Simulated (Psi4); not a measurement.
# SiH4S (sulfanylsilane) at CC2/6-311G(d,p) (ZORA)

What is the energy difference between two shapes of SiH4S (sulfanylsilane) at CC2/6-311G** (ZORA)? 

The calculation is run with Psi4 1.11.

2 further runs of the same task are left out: 1 that didn't finish, 1 set aside as unsound or not needed.

### 1 The structure to begin with

SiH4S has 6 atoms, charge 0, and is taken as a singlet. As SMILES, `[SiH3]S`. The coordinates come from a PBE0-D4/def2-TZVP relaxation.

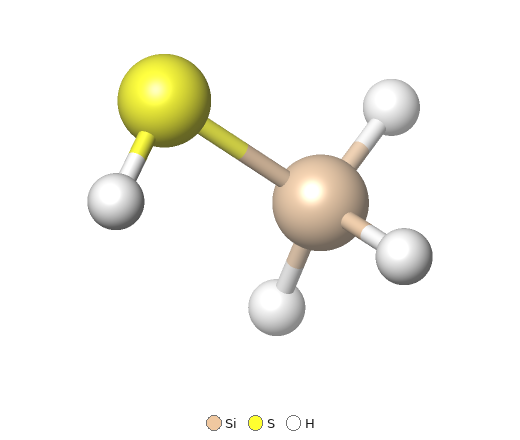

Viewed from a chosen angle; silicon light orange, sulfur yellow, hydrogen white.

### 2 A single-point energy at CC2/6-311G(d,p) (ZORA)

Input file job.dat:

```
memory 1.6 GB

molecule {
  Si
  S 1 R2
  H 1 R3 2 A3
  H 1 R4 3 A4 2 D4
  H 1 R5 4 A5 3 D5
  H 2 R6 1 A6 4 D6

  R2 = 2.137184
  R3 = 1.484975
  A3 = 111.62558
  R4 = 1.482135
  A4 = 109.95689
  D4 = 115.92603
  R5 = 1.484933
  A5 = 109.9684
  D5 = -119.76762
  R6 = 1.343672
  A6 = 94.74753
  D6 = 179.90006
  units angstrom
  symmetry c1
  no_reorient
  no_com
}

set basis 6-311G**
set reference rhf
set freeze_core true
set scf_type pk
set relativistic zora

E = energy('cc2')
print_variables()
```

Command:

```sh
$ psi4 -i job.dat -o job.out -n 1
```

job.out:

```text
Psi4 1.11 release

Relativistic analytic gradients are not implemented yet, re-routing to finite differences.

   => Loading Basis Set <=

    Name: 6-311G**
    Role: ORBITAL
    Keyword: BASIS

         ---------------------------------------------------------
                                   SCF
                              RHF Reference
                        1 Threads,   1525 MiB Core
         ---------------------------------------------------------

  ==> Geometry <==

    Molecular point group: c1
    Full point group: C1

    Geometry (in Angstrom), charge = 0, multiplicity = 1:

       Center              X                  Y                   Z               Mass
    ------------   -----------------  -----------------  -----------------  -----------------
         SI          -0.017175292984    -0.009479861274    -1.080189045950    27.976926534650
         S           -0.017175292984    -0.009479861274     1.056994954050    31.972071174400
         H           -0.017175292984     1.370970780946    -1.627461167493     1.007825032230
         H           -1.270101740361    -0.704219052142    -1.459974422656     1.007825032230
         H            1.153890102445    -0.740687584405    -1.626967904129     1.007825032230
         H            1.155034108556     0.637831535549     1.168204297489     1.007825032230

  Running in c1 symmetry.

  Rotational constants: A =      2.20016  B =      0.21021  C =      0.20563 [cm^-1]
  Rotational constants: A =  65959.10199  B =   6301.99948  C =   6164.71284 [MHz]
  Nuclear repulsion =   89.238630159350436

  Charge       = 0
  Multiplicity = 1
  Electrons    = 34
  Nalpha       = 17
  Nbeta        = 17

  ==> Algorithm <==

  SCF Algorithm Type is PK.
  DIIS enabled.
  MOM disabled.
  Fractional occupation disabled.
  Guess Type is SAD.
  Energy threshold   = 1.00e-08
  Density threshold  = 1.00e-08
  Integral threshold = 1.00e-12

  ==> Primary Basis <==

  Basis Set: 6-311G**
    Blend: 6-311G**
    Number of shells: 40
    Number of basis functions: 76
    Number of Cartesian functions: 78
    Spherical Harmonics?: true
    Max angular momentum: 2

  ==> Integral Setup <==

  Using in-core PK algorithm.
   Calculation information:
      Number of atoms:                   6
      Number of AO shells:              40
      Number of primitives:             70
      Number of atomic orbitals:        78
      Number of basis functions:        76

      Integral cutoff                 1.00e-12
      Number of threads:                 1

  Performing in-core PK
  Using 8564402 doubles for integral storage.
  We computed 296795 shell quartets total.
  Whereas there are 336610 unique shell quartets.

  ==> DiskJK: Disk-Based J/K Matrices <==

    J tasked:                  Yes
    K tasked:                  Yes
    wK tasked:                  No
    Memory [MiB]:             1144
    Schwarz Cutoff:          1E-12

 OEINTS: Using relativistic (ZORA) kinetic integrals.

        ____  ____  ___  ___
       /_  / / __ \/ _ \/ _ |
        / /_/ /_/ / , _/ __ |
       /___/\____/_/|_/_/ |_|
      ========================

  ==> ZORA Details <==
    Total number of grid points: 1443656
    Total number of batches: 9353
    Using 1 thread(s)

  Minimum eigenvalue in the overlap matrix is 1.0721634959E-02.
  Reciprocal condition number of the overlap matrix is 2.1356159856E-03.
    Using symmetric orthogonalization.

  ==> Pre-Iterations <==

  SCF Guess: Superposition of Atomic Densities via on-the-fly atomic UHF (no occupation information).

   -------------------------
    Irrep   Nso     Nmo
   -------------------------
     A         76      76
   -------------------------
    Total      76      76
   -------------------------

  ==> Iterations <==

                        Total Energy        Delta E     RMS |[F,P]|

   @RHF iter SAD:  -690.91086371524318   -6.90911e+02   0.00000e+00
   @RHF iter   1:  -691.35378221769599   -4.42919e-01   4.52101e-03 ADIIS/DIIS
   @RHF iter   2:  -691.39659042926246   -4.28082e-02   1.46645e-03 ADIIS/DIIS
   @RHF iter   3:  -691.40123439349486   -4.64396e-03   3.01803e-04 ADIIS/DIIS
   @RHF iter   4:  -691.40201509315898   -7.80700e-04   6.82911e-05 DIIS
   @RHF iter   5:  -691.40204151899991   -2.64258e-05   1.43330e-05 DIIS
   @RHF iter   6:  -691.40204315202800   -1.63303e-06   2.90461e-06 DIIS
   @RHF iter   7:  -691.40204323457169   -8.25437e-08   6.19092e-07 DIIS
   @RHF iter   8:  -691.40204323814214   -3.57045e-09   1.60012e-07 DIIS
   @RHF iter   9:  -691.40204323834962   -2.07478e-10   2.86477e-08 DIIS
   @RHF iter  10:  -691.40204323835724   -7.61702e-12   7.03549e-09 DIIS
  Energy and wave function converged.

  ==> Post-Iterations <==

    Orbital Energies [Eh]
    ---------------------

    Doubly Occupied:

       1A    -92.526196     2A    -69.132081     3A     -9.012885
       4A     -6.643756     5A     -6.642991     6A     -6.641261
       7A     -6.181876     8A     -4.261182     9A     -4.260441
      10A     -4.260165    11A     -0.981330    12A     -0.722664
      13A     -0.561980    14A     -0.507539    15A     -0.491154
      16A     -0.452667    17A     -0.378970

    Virtual:

      18A      0.102503    19A      0.127247    20A      0.144786
      21A      0.155658    22A      0.181461    23A      0.233860
      24A      0.246257    25A      0.250923    26A      0.289629
      27A      0.320650    28A      0.352941    29A      0.412284
      30A      0.495689    31A      0.503906    32A      0.543465
      33A      0.610998    34A      0.717173    35A      0.721298
      36A      0.803955    37A      0.873893    38A      0.941875
      39A      1.003385    40A      1.031468    41A      1.069971
      42A      1.129804    43A      1.194026    44A      1.299756
      45A      1.354752    46A      1.361333    47A      1.503539
      48A      1.519499    49A      1.639490    50A      1.642400
      51A      1.700264    52A      1.713368    53A      1.837559
      54A      1.857925    55A      1.862019    56A      1.930962
      57A      1.957692    58A      2.078156    59A      2.165140
      60A      2.377945    61A      2.380201    62A      2.388305
      63A      2.796170    64A      2.887172    65A      2.894917
      66A      2.906748    67A      6.011730    68A      8.338223
      69A     12.128041    70A     12.195159    71A     12.199867
      72A     18.231531    73A     18.298886    74A     18.333813
      75A    141.243740    76A    187.727312

    Final Occupation by Irrep:
              A
    DOCC [    17 ]
    NA   [    17 ]
    NB   [    17 ]

  @RHF Final Energy:  -691.40204323835724

   => Energetics <=

    Nuclear Repulsion Energy =             89.2386301593504356
    One-Electron Energy =               -1133.9630740251236602
    Two-Electron Energy =                 353.3224006274161297
    Total Energy =                       -691.4020432383572370

Computation Completed

Properties will be evaluated at   0.000000,   0.000000,   0.000000 [a0]

Properties computed using the SCF density matrix

 Multipole Moments:

 ------------------------------------------------------------------------------------
     Multipole            Electronic (a.u.)      Nuclear  (a.u.)        Total (a.u.)
 ------------------------------------------------------------------------------------

 L = 1.  Multiply by 2.5417464519 to convert [e a0] to [Debye]
 Dipole X            :         -0.6119615            0.9569354            0.3449738
 Dipole Y            :         -0.3376615            0.5281782            0.1905167
 Dipole Z            :          2.8564332           -3.3201100           -0.4636769
 Magnitude           :                                                    0.6085226

 ------------------------------------------------------------------------------------

	total time  =         13 seconds =       0.22 minutes
 MINTS: Wrapper to libmints.

   Calculation information:
      Number of threads:                 1
      Number of atoms:                   6
      Number of AO shells:              40
      Number of SO shells:              40
      Number of primitives:             70
      Number of atomic orbitals:        78
      Number of basis functions:        76

      Number of irreps:                  1
      Integral cutoff                 1.00e-12
      Number of functions per irrep: [  76 ]

 OEINTS: Overlap, kinetic, potential, dipole, and quadrupole integrals
         stored in file 35.

      Computing two-electron integrals...done
      Computed 2937582 non-zero two-electron integrals.
        Stored in file 33.

	Wfn Parameters:
	--------------------
	Wavefunction         = CC2
	Number of irreps     = 1
	Number of MOs        = 76
	Number of active MOs = 66
	AO-Basis             = NONE
	Semicanonical        = false
	Reference            = RHF
	Print Level          = 1

	IRREP	# MOs	# FZDC	# DOCC	# SOCC	# VIRT	# FZVR
	-----	-----	------	------	------	------	------
	 A	   76	    10	    7	    0	    59	    0
	Transforming integrals...
	IWL integrals will be deleted.
	(OO|OO)...
	Presorting SO-basis two-electron integrals.
	Sorting File: SO Ints (nn|nn) nbuckets = 1
	Constructing frozen core operators
	Starting first half-transformation.
	Sorting half-transformed integrals.
	First half integral transformation complete.
	Starting second half-transformation.
	Two-electron integral transformation complete.
	(OO|OV)...
	Starting second half-transformation.
	Two-electron integral transformation complete.
	(OO|VV)...
	Starting second half-transformation.
	Two-electron integral transformation complete.
	(OV|OO)...
	Starting first half-transformation.
	Sorting half-transformed integrals.
	First half integral transformation complete.
	Starting second half-transformation.
	Two-electron integral transformation complete.
	(OV|OV)...
	Starting second half-transformation.
	Two-electron integral transformation complete.
	(OV|VV)...
	Starting second half-transformation.
	Two-electron integral transformation complete.
	(VV|OO)...
	Starting first half-transformation.
	Sorting half-transformed integrals.
	First half integral transformation complete.
	Starting second half-transformation.
	Two-electron integral transformation complete.
	(VV|OV)...
	Starting second half-transformation.
	Two-electron integral transformation complete.
	(VV|VV)...
	Starting second half-transformation.
	Two-electron integral transformation complete.
	Frozen core energy     =   -746.79120488513479

	Size of irrep 0 of <ab|cd> integrals:     12.117 (MW) /     96.939 (MB)
	Total:                                    12.117 (MW) /     96.939 (MB)

	Size of irrep 0 of <ia|bc> integrals:      1.438 (MW) /     11.501 (MB)
	Total:                                     1.438 (MW) /     11.501 (MB)

	Size of irrep 0 of tijab amplitudes:       0.171 (MW) /      1.365 (MB)
	Total:                                     0.171 (MW) /      1.365 (MB)

	Nuclear Rep. energy          =     89.23863015935044
	SCF energy                   =   -691.40204323835724
	One-electron energy          =    -59.50632934941161
	Two-electron energy          =     25.65686083683608
	Reference energy             =   -691.40204323835985

	total time  =          1 seconds =       0.02 minutes
            **************************
            *                        *
            *        CCENERGY        *
            *                        *
            **************************

    Nuclear Rep. energy (wfn)     =   89.238630159350436
    SCF energy          (wfn)     = -691.402043238357237
    Reference energy    (file100) = -691.402043238359852

    Input parameters:
    -----------------
    Wave function   =     CC2
    Reference wfn   =     RHF
    Brueckner       =     No
    Memory (Mbytes) =     1600.0
    Maxiter         =     50
    R_Convergence   =     1.0e-07
    E_Convergence   =     1.0e-06
    Restart         =     Yes
    DIIS            =     Yes
    AO Basis        =     NONE
    ABCD            =     NEW
    Cache Level     =     2
    Cache Type      =     LOW
    Print Level     =     1
    Num. of threads =     1
    # Amps to Print =     10
    Print MP2 Amps? =     No
    Analyze T2 Amps =     No
    Print Pair Ener =     No
    Local CC        =     No
    SCS-MP2         =     False
    SCSN-MP2        =     False
    SCS-CCSD        =     False

MP2 correlation energy -0.2418046526380108
                Solving CC Amplitude Equations
                ------------------------------
  Iter             Energy              RMS        T1Diag      D1Diag    New D1Diag    D2Diag
  ----     ---------------------    ---------   ----------  ----------  ----------   --------
     0        -0.241804652638011    0.000e+00    0.000000    0.000000    0.000000    0.119782
     1        -0.241773231758210    2.338e-02    0.006249    0.013022    0.013022    0.119782
     2        -0.243478849735005    7.140e-03    0.007743    0.016346    0.016346    0.121432
     3        -0.243733773640339    2.897e-03    0.008684    0.018692    0.018692    0.121729
     4        -0.243694446931138    6.232e-04    0.008797    0.019037    0.019037    0.121773
     5        -0.243692644914295    1.976e-04    0.008826    0.019159    0.019159    0.121778
     6        -0.243693773820004    4.789e-05    0.008829    0.019175    0.019175    0.121781
     7        -0.243693816203662    1.196e-05    0.008829    0.019178    0.019178    0.121781
     8        -0.243693807992551    3.019e-06    0.008829    0.019178    0.019178    0.121781
     9        -0.243693807245852    5.779e-07    0.008829    0.019178    0.019178    0.121781
    10        -0.243693807002726    2.041e-07    0.008829    0.019178    0.019178    0.121781
    11        -0.243693808724109    4.432e-08    0.008829    0.019178    0.019178    0.121781

    Iterations converged.

    Largest TIA Amplitudes:
              5   0         0.0118684807
              3   3         0.0095632388
              2   2         0.0081146923
              6   3        -0.0079973336
              6  38         0.0057666031
              1   4         0.0056664525
              4   2         0.0054142441
              5  19         0.0052175312
              6  12         0.0042153633
              5  10         0.0041654647

    Largest TIjAb Amplitudes:
      6   6   9   9        -0.0258758221
      5   5  10  10        -0.0252957170
      4   4  13  13        -0.0246495444
      6   6  20  20        -0.0230718644
      2   2   1   1        -0.0178408410
      3   3   7   7        -0.0173050062
      3   3   2   2        -0.0163724188
      3   3   3   3        -0.0163441537
      3   3  12  12        -0.0158168983
      2   2  20  20        -0.0153537894

    SCF energy       (wfn)                    = -691.402043238357237
    Reference energy (file100)                = -691.402043238359852

    Opposite-spin MP2 correlation energy      =   -0.196360243230739
    Same-spin MP2 correlation energy          =   -0.045444409407272
    Singles MP2 correlation energy            =   -0.000000000000000
    MP2 correlation energy                    =   -0.241804652638011
      * MP2 total energy                      = -691.643847890997904
    CC2 correlation energy                    =   -0.243693808724109
      * CC2 total energy                      = -691.645737047083912

  Variable Map:
  ----------------------------------------------------------------------------
  "CC D1 DIAGNOSTIC"                     =>       0.019178191611
  "CC D2 DIAGNOSTIC"                     =>       0.121780938443
  "CC NEW D1 DIAGNOSTIC"                 =>       0.019178191611
  "CC T1 DIAGNOSTIC"                     =>       0.008828800946
  "CC2 CORRELATION ENERGY"               =>      -0.243693808724
  "CC2 TOTAL ENERGY"                     =>    -691.645737047084
  "CURRENT CORRELATION ENERGY"           =>      -0.243693808724
  "CURRENT ENERGY"                       =>    -691.645737047084
  "CURRENT REFERENCE ENERGY"             =>    -691.402043238357
  "DD SOLVATION ENERGY"                  =>       0.000000000000
  "HF KINETIC ENERGY"                    =>     694.262044499981
  "HF POTENTIAL ENERGY"                  =>   -1385.664087738338
  "HF TOTAL ENERGY"                      =>    -691.402043238357
  "HF VIRIAL RATIO"                      =>       1.995880516176
  "MP2 CORRELATION ENERGY"               =>      -0.241804652638
  "MP2 DOUBLES ENERGY"                   =>      -0.241804652638
  "MP2 OPPOSITE-SPIN CORRELATION ENERGY" =>      -0.196360243231
  "MP2 SAME-SPIN CORRELATION ENERGY"     =>      -0.045444409407
  "MP2 SINGLES ENERGY"                   =>      -0.000000000000
  "MP2 TOTAL ENERGY"                     =>    -691.643847890998
  "NUCLEAR REPULSION ENERGY"             =>      89.238630159350
  "ONE-ELECTRON ENERGY"                  =>   -1133.963074025124
  "PCM POLARIZATION ENERGY"              =>       0.000000000000
  "PE ENERGY"                            =>       0.000000000000
  "SCF ITERATION ENERGY"                 =>    -691.402043238357
  "SCF ITERATIONS"                       =>      10.000000000000
  "SCF TOTAL ENERGY"                     =>    -691.402043238357
  "TWO-ELECTRON ENERGY"                  =>     353.322400627416

  Array Variable Map:
  ----------------------------------------------------------------------------
  "CURRENT DIPOLE"                       =>       0.344973843849 ... -0.463676870328 1 by 3
  "SCF DIPOLE"                           =>       0.344973843849 ... -0.463676870328 1 by 3
  "SCF TOTAL ENERGIES"                   =>    -690.910863715243 ... -691.402043238357 1 by 11

    Psi4 run time: 0:00:18.40
```

It took 20 s on 1 thread of Intel Xeon at 2.60GHz (Ice Lake), shared host; peak memory 0.53 GiB.

(Continued in part 2 of 2.)
